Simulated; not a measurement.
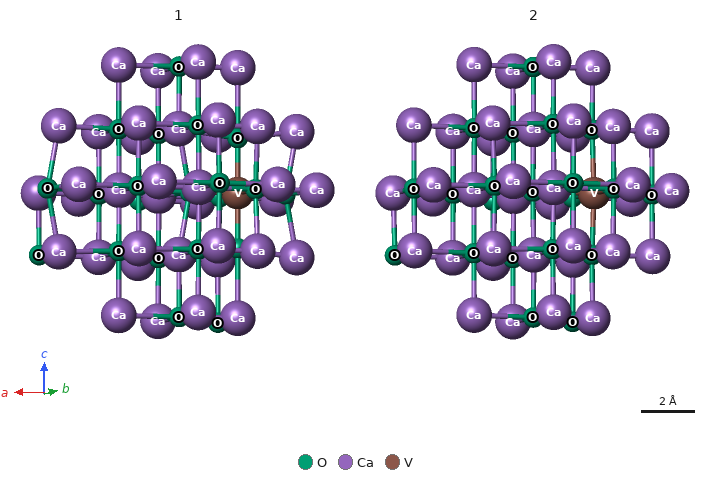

Two geometries of a defect cell of composition O32Ca31V (cell charge +2), drawn at one scale. One is the start of a relaxation, the other its converged end. The picture is a ball-and-stick view of the atoms within 5.8 Å of the atom that moves most (axes of the cell of the calculation (origin shifted)), seen from a free direction.

The calculation used DFT, PBEsol, PAW, plane waves. (plane-wave cutoff 420 eV; k-point mesh 1 × 1 × 1; mesh shifted by (0.25, 0.25, 0.25); collinear spin; atoms relaxed in a fixed cell; force threshold 0.03 eV/Å; at most 80 steps)

Q: Which geometry has the lower energy?

A: Structure 1 is the relaxed one. The energy falls by 3.855 eV per cell of the calculation in 8 geometry steps. Largest force component: 2.6 eV/Å at the start, 0.016 eV/Å at the end. The largest moves, 0.47 Å, are those of O atoms. By element the largest moves are O 0.47 Å, Ca 0.06 Å, V 0.06 Å. The cell stays as it was. Near-neighbour distances that change, for instance: O–V 2.436 → 1.927 Å, Ca–O 2.398 → 2.870 Å, Ca–O 2.363 → 2.825 Å, O–V 2.339 → 1.913 Å. Among the angles between lasting bonds that change: Ca–O–Ca 178.7° → 158.8°, Ca–O–Ca 178.3° → 158.8°, O–Ca–O 91.7° → 72.4°.

Limits of the set-up: the cell is charged, on a uniform background, and energies carry no finite-size correction.

Cost: the PBEsol relaxation behind this (64 atoms in its input) took 12 s on one NVIDIA GB200 GPU, with 8 threads of Arm Neoverse V2. Launch command: `dft run in.yaml --threads 8 --pin off --max-ram 118750MiB --runs-dir r --events-out ev --progress --plain --backend cuda --devices 0, --max-vram 170GiB`. The host was shared, so the time is rough. The program was a development build.
